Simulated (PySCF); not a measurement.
| atom | x (Å) | y (Å) | z (Å) |
| --- | --- | --- | --- |
| B | 0.2841 | 0.1657 | 0.0554 |
| C | 1.8223 | 0.3572 | 0.3318 |
| H | 2.0161 | -0.0476 | 1.3446 |
| H | 2.1691 | 1.4012 | 0.3305 |
| H | 2.4548 | -0.2391 | -0.3461 |
| C | -0.6807 | 1.4037 | 0.1628 |
| H | -0.4817 | 1.9672 | 1.0905 |
| H | -1.7583 | 1.1945 | 0.1030 |
| H | -0.4269 | 2.1029 | -0.6555 |
| C | -0.2308 | -1.2699 | -0.2976 |
| C | -1.5208 | -1.5782 | -0.5047 |
| H | 0.4957 | -2.0901 | -0.3851 |
| H | -2.3076 | -0.8188 | -0.4354 |
| H | -1.8549 | -2.5925 | -0.7511 |

Geometry: PBE0-D3(BJ)/def2-SVP.

Method: PBE0/pcSseg-1, SCF density, gas phase, non-relativistic in PySCF.

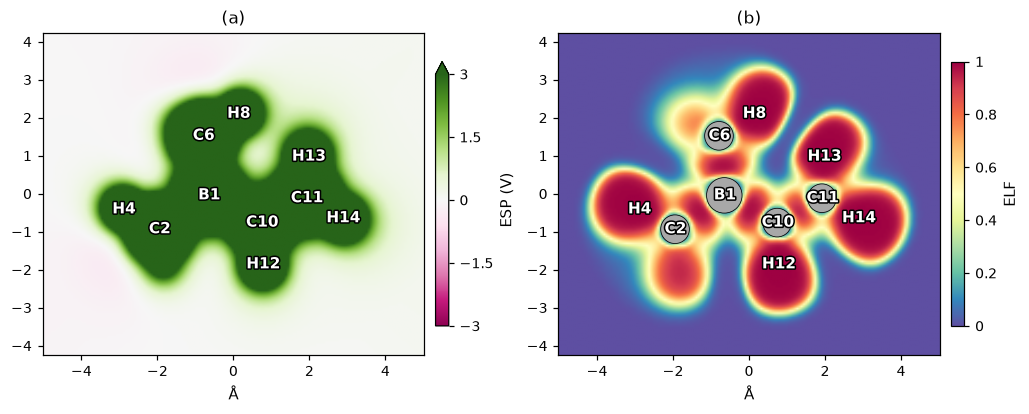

C₄H₉B (SMILES C=CB(C)C). (a) molecular electrostatic potential; (b) electron localisation function on the plane of atoms C10, C11 and H14. Grey discs cover the atomic cores in the ELF map.

### Read the bonding off the picture.

- Atoms in the plane: B, C and H.
- C–C (1.34 Å): the ELF peaks at about 0.95 between the atoms: a short, multiple covalent bond.
- C–B (1.57 Å): the ELF peaks at about 1 between the atoms (a covalent bond).
- C–H (1.10 Å): the ELF climbs to about 1 towards the hydrogen, as it does in any bond to H: an ordinary covalent bond to hydrogen.
- Outside the dense part of the molecule the potential is most negative (−0.3 V) near C2.

Timing: the PBE0/pcSseg-1 NMR shielding run behind this (14 atoms in its input) took 21 s on one thread of Intel Xeon at 2.7 GHz, with a peak memory of 0.66 GiB. The host was shared, so the time is rough.
